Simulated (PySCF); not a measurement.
Frequency calculation, with input and output: CH4AlFS

System: CH4AlFS.
Method: RKS PBE0-D4/def2-TZVP, density fitting (PySCF 2.14.0).

The geometry comes from this level: PBE0-D4/def2-TZVP.

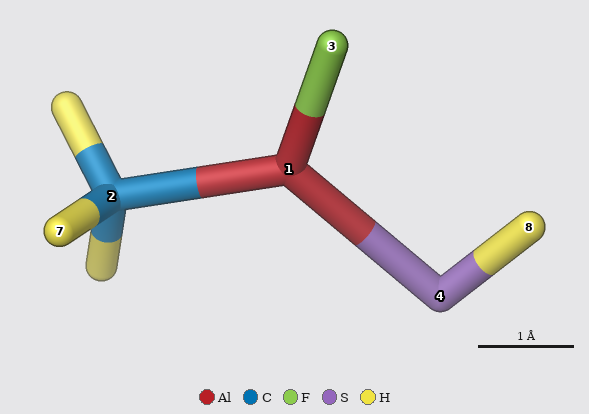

**Figure 1.** The input geometry (stick view, seen at a tilt; atoms are numbered from 1 in the order of the input). Sticks mark near contacts. Bond lengths as drawn: Al–C 1.93 Å, Al–F 1.65 Å, Al–S 2.18 Å, C–H 1.09 Å and H–S 1.34 Å.

### Key numbers

- outcome: converged
- total energy: −21246.6290 eV
- hardware: 4 threads of Intel Xeon @ 2.50GHz, 180 GiB of memory available, shared host
- wall time: 5.5 min (CPU time 17 min)
- peak memory: 2.2 GiB

### Input file
```python
import json, numpy as np
from pyscf import gto, scf, dft, mp, cc
EV, BOHR = 27.211386245988, 0.529177210903
mol = gto.M(atom="""
Al 0.082850 0.314865 0.550663
C 1.480917 0.201272 -0.777586
F -0.050588 -0.824829 1.738971
S -1.387305 1.919312 0.599369
H 1.286275 0.860950 -1.626481
H 1.587602 -0.820787 -1.150699
H 2.444666 0.488834 -0.345891
H -1.981882 1.421218 1.698093
""", basis="def2-tzvp", charge=0, spin=0, max_memory=8670, verbose=0)
def mean_field(mol, dm=None):
    mf = dft.RKS(mol, xc="pbe0").density_fit()
    mf.conv_tol = 1e-9; mf.grids.level = 4
    mf.kernel(dm0=dm)
    if not mf.converged: mf = mf.newton().run(mf.mo_coeff, mf.mo_occ)
    assert mf.converged
    return mf
def d4(mol):
    from pyscf.dispersion.dftd4 import DFTD4Dispersion
    real = gto.M(atom=[(mol.atom_pure_symbol(i), mol.atom_coord(i)) for i in range(8)], unit='B', charge=mol.charge, spin=None, basis='def2-svp', verbose=0)
    r = DFTD4Dispersion(real, xc="pbe0", atm=True).get_dispersion(grad=True); return r["energy"], r["gradient"]
def energy_and_gradient(mol, dm=None):
    mf = mean_field(mol, dm); e, g = d4(mol)
    return mf, (mf.e_tot + e) * EV, (mf.nuc_grad_method().kernel()[:8] + g) * EV / BOHR
out = {}
from pyscf.hessian import thermo
mf = mean_field(mol); n = mol.natm; h = mf.Hessian().kernel(); x0 = mol.atom_coords()
for i in range(n):
    for a in range(3):
        g = []
        for s in (1, -1):
            x = x0.copy(); x[i, a] += s * 0.005; g.append(d4(mol.set_geom_(x, unit='B', inplace=False))[1])
        h[i, :, a, :] += (g[0] - g[1]) / 0.01
for i in range(n): h[i, i] -= h[i].sum(0)  # translational sum rule: the analytic Hessian lacks the grid's response
w = thermo.harmonic_analysis(mol, h, imaginary_freq=False)['freq_wavenumber']; r = w[w > 0] * 1.239842e-4; T = [298.15, 498.15, 698.15, 898.15]
print("Vibrations: " + " ".join(f"{a:.2f}" for a in w) + f" cm⁻¹, zero-point energy {r.sum() / 2:.6f} eV")
A = [r.sum() / 2 + 8.617333e-5 * t * np.log(1 - np.exp(-r / 8.617333e-5 / t)).sum() for t in T]
out.update(energy=(mf.e_tot + d4(mol)[0]) * EV, converged=True, hessian=(h.transpose(0, 2, 1, 3).reshape(3 * n, -1) * EV / BOHR**2).round(5).tolist(), temperatures=T, free_energy=A)
out['s2'] = mf.spin_square()[0]; out['nelec'] = mol.nelec
print(f"Total energy {out['energy']:.6f} eV, <S^2> {out['s2']:.4f}")
json.dump(out, open("out.json", "w"), default=float)
```

Run as:
```bash
OMP_NUM_THREADS=4 python run.py
```

### The program's output
```
Vibrations: 59.74 142.41 197.40 207.03 276.74 452.06 617.46 662.46 668.77 712.50 863.07 1225.69 1440.12 1441.14 2707.05 3044.30 3123.06 3138.24 cm⁻¹, zero-point energy 1.300547 eV
Total energy -21246.629049 eV, <S^2> 0.0000
```

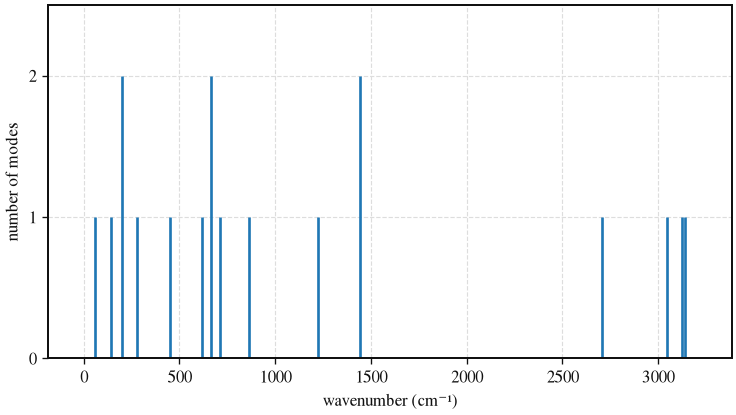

**Figure 2.** Harmonic vibrational wavenumbers from the force constants; neighbouring modes closer than 14 cm⁻¹ are counted in one stick. 18 modes from 60 to 3138 cm⁻¹, none imaginary.
